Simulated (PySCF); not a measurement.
**Atomic calculation for Ag²⁺**

Ag²⁺, configuration 1s2 2s2 2p6 3s2 3p6 3d10 4s2 4p6 4d8 5p1, multiplicity 4. Computed at this level: unrestricted PBE0, aug-cc-pwCVTZ-PP with ECP28, scalar-relativistic core potential (PySCF).

## Key numbers

```
                                                quantity                      value
                                                 outcome                  converged
total energy (valence electrons, under a core potential)        −145.305048 hartree
                                                    ⟨S²⟩                      3.751
                                                    ⟨L²⟩                      14.02
                                          SCF iterations                          6
                                                hardware  1 CPU thread, shared host
                                                CPU time     83 s (integrals apart)
```

## Remarks

The driver held the occupations shell by shell, and empty s levels lie below the filled 5p. This is not the ground configuration of the species. ⟨L²⟩ departs from that of the intended term, so the determinant mixes terms. To bear in mind: unstable response matrix: no polarizability.

## Input file
```python
from pyscf import gto, scf, dft, mp, cc
mol = gto.M(atom="Ag 0 0 0", charge=2, spin=3, symmetry="D2h",
            basis="aug-cc-pwCVTZ-PP",
            ecp="aug-cc-pwCVTZ-PP")
mf = dft.UKS(mol, xc="PBE0")
mf.irrep_nelec = {'Ag': (3, 1), 'B1g': (1, 1), 'B2g': (1, 1), 'B3g': (1, 1), 'B1u': (1, 1), 'B2u': (2, 1), 'B3u': (1, 1)}
mf.kernel()
```

The script is an equivalent of what the driver set up; the driver started from orbitals of its own, so the log can be shorter than this script's would be, and it computed the properties (radii, ⟨L²⟩, response) afterwards. It held the occupations shell by shell, which the script's counts by irreducible representation don't always enforce.

## The program's output (extracts)
```
damping factor = 0
level_shift factor = 0
DIIS = <class 'pyscf.scf.diis.CDIIS'>
diis_start_cycle = 1
diis_space = 10
diis_damp = 0
SCF conv_tol = 1e-09
SCF conv_tol_grad = None
number electrons alpha = 10  beta = 7
XC functionals = PBE0
    C. Adamo and V. Barone.,  J. Chem. Phys. 110, 6158 (1999)
    M. Ernzerhof and G. E. Scuseria.,  J. Chem. Phys. 110, 5029 (1999)
cycle= 1 E= -145.304880024553  delta_E= -0.0069  |g|= 0.0237  |ddm|= 0.304
cycle= 2 E= -145.305011520347  delta_E= -0.000131  |g|= 0.0132  |ddm|= 0.0945
cycle= 3 E= -145.305046611124  delta_E= -3.51e-05  |g|= 0.00257  |ddm|= 0.00894
cycle= 4 E= -145.30504814388  delta_E= -1.53e-06  |g|= 0.000171  |ddm|= 0.00783
cycle= 5 E= -145.305048153118  delta_E= -9.24e-09  |g|= 1.97e-05  |ddm|= 0.000712
cycle= 6 E= -145.30504815333  delta_E= -2.12e-10  |g|= 1.89e-06  |ddm|= 0.000105
converged SCF energy = -145.30504815333  <S^2> = 3.7511093  2S+1 = 4.0005546
```

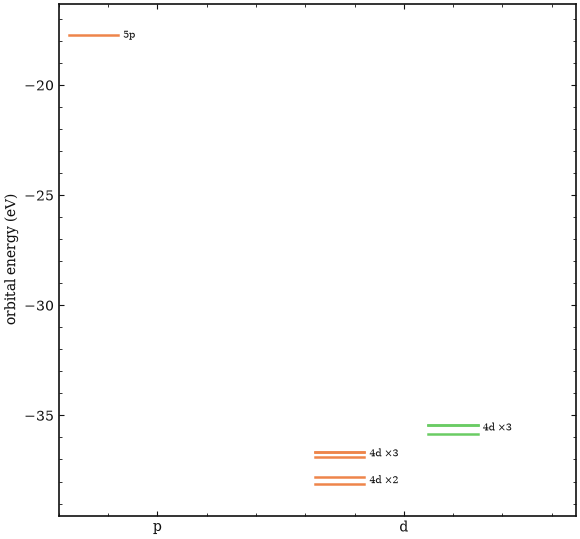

Figure 1. Orbital energies of the mean field, from the top down to −38.1 eV, by angular momentum, α spin at the left of each column and β at the right; ×n counts the orbitals under one label. Empty levels that the record names by l alone aren't drawn. The highest filled orbital is 5p α at −17.7 eV, the lowest empty one d β at −30.3 eV.
